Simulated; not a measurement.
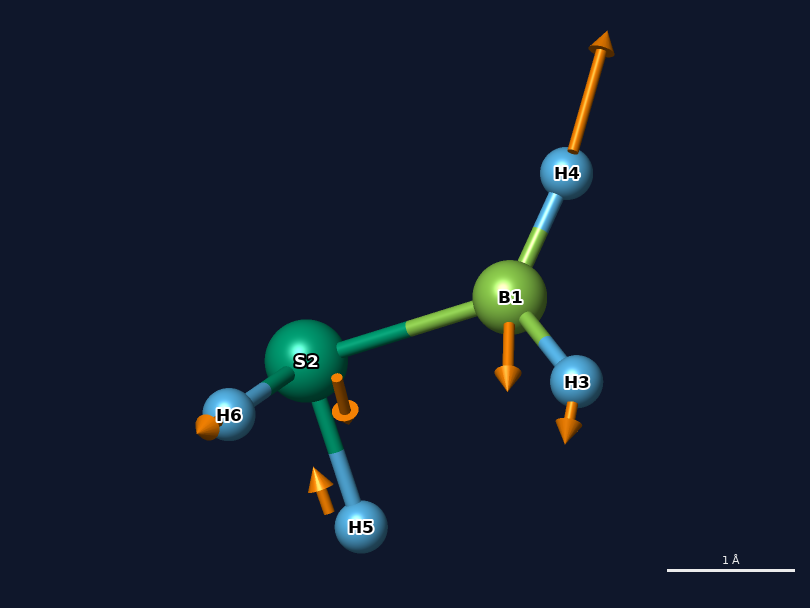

Arrows show the forces on the atoms, 0.4 Å of arrow for 1 eV/Å; forces under a tenth of the largest aren't drawn. Charge +1, singlet. Level of theory: HSE06 (plane-wave form)-D4/def2-TZVPP.

> On which atom is the force largest, and how large is it?

On H4: 2.67 eV/Å.

> Along which bond is the force strongest?

B1–H4, now 1.099 Å: the forces push its atoms apart, so a first step downhill lengthens it.

List the force components in the frame of the picture (x right, y up, z towards the viewer), in eV/Å.

| atom | Fx | Fy | Fz |
| --- | --- | --- | --- |
| B1 | −0.03 | −1.32 | 0.91 |
| S2 | 0.24 | −0.93 | −1.17 |
| H3 | −0.15 | −0.81 | 0.33 |
| H4 | 0.68 | 2.39 | −0.95 |
| H5 | −0.32 | 0.91 | 0.13 |
| H6 | −0.42 | −0.25 | 0.76 |

Run time: the run behind this (6 atoms in its input) took 0.85 s (wall time) on 4 threads (processor not recorded). The program was a development build.
